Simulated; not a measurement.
Consider CHBFSi (doublet).

Input

```
crystal:
  periodic: [false, false, false]
  atoms:
    - {symbol: C, position_ang: [-0.489703, 0.316294, 0.014210]}
    - {symbol: B, position_ang: [-0.994644, 1.655889, -0.441334]}
    - {symbol: F, position_ang: [-2.162815, 1.822031, -1.064292]}
    - {symbol: Si, position_ang: [0.182560, -1.158390, 0.575351]}
    - {symbol: H, position_ang: [-0.308330, 2.638797, -0.234093]}
basis:
  gaussian: {orbitals: def2-TZVPD}
magnetization: {spin_polarized: true, initial_magnetization: 1}
output: {forces: true, orbitals: {seedname: orbitals}}
hamiltonian: {xc: {name: PBE0}}
```

Run with:

```sh
dft run input.yaml --threads 1 --pin off --max-ram 2610MiB --events-out events.jsonl --progress --plain --runs-dir runs
```

Geometry: r2SCAN-D4/def2-SVP.

These are results of isolated molecule in a Gaussian basis; Kohn-Sham density functional theory, functional PBE0, not measurements.

Predict the electron density, electron localisation function and spin density between the atoms.

Answer. B–F (1.33 Å): the density is about 2.1 e/Å³ at the midpoint; the ELF peaks at about 0.85 between the atoms: a shared but strongly polarised pair.
C–B (1.50 Å): ρ at the midpoint is about 1.6 e/Å³; the ELF peaks at about 0.95 between the atoms; a covalent bond.
C–Si (1.72 Å): ρ is about 1.2 e/Å³ halfway; the ELF peaks at about 0.90 between the atoms; a covalent bond.
B–H (1.22 Å): ρ is about 1.2 e/Å³ halfway; the ELF climbs to about 1 towards the hydrogen, as it does in any bond to H; an ordinary covalent bond to hydrogen.
The unpaired spin (1 electron) lies mostly on C1 (about 0.6) and Si4 (about 0.4), in electrons by Hirshfeld's partition.

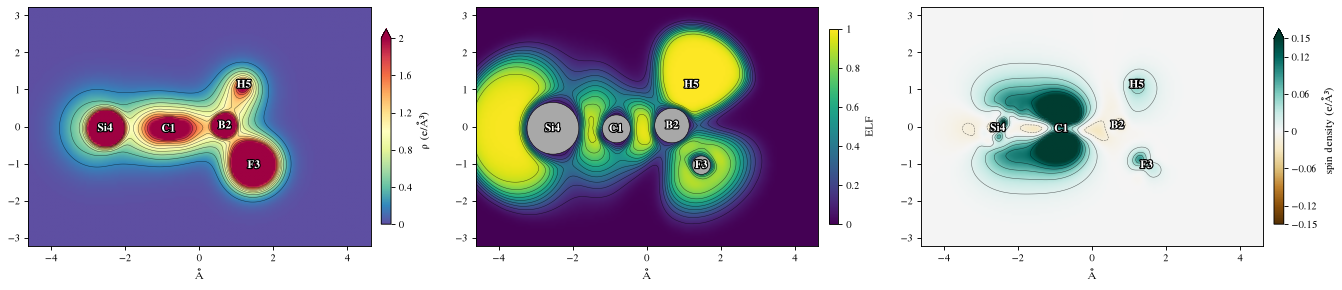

Computed electron density, electron localisation function and spin density on the molecular plane, in this order. Grey discs cover the atomic cores in the ELF map. 

Cost: the run behind this (5 atoms in its input) took 7.8 s of wall time on one thread of Intel Xeon 6975P-C (Granite Rapids). The host was shared, so the time is rough. The program was a development build.
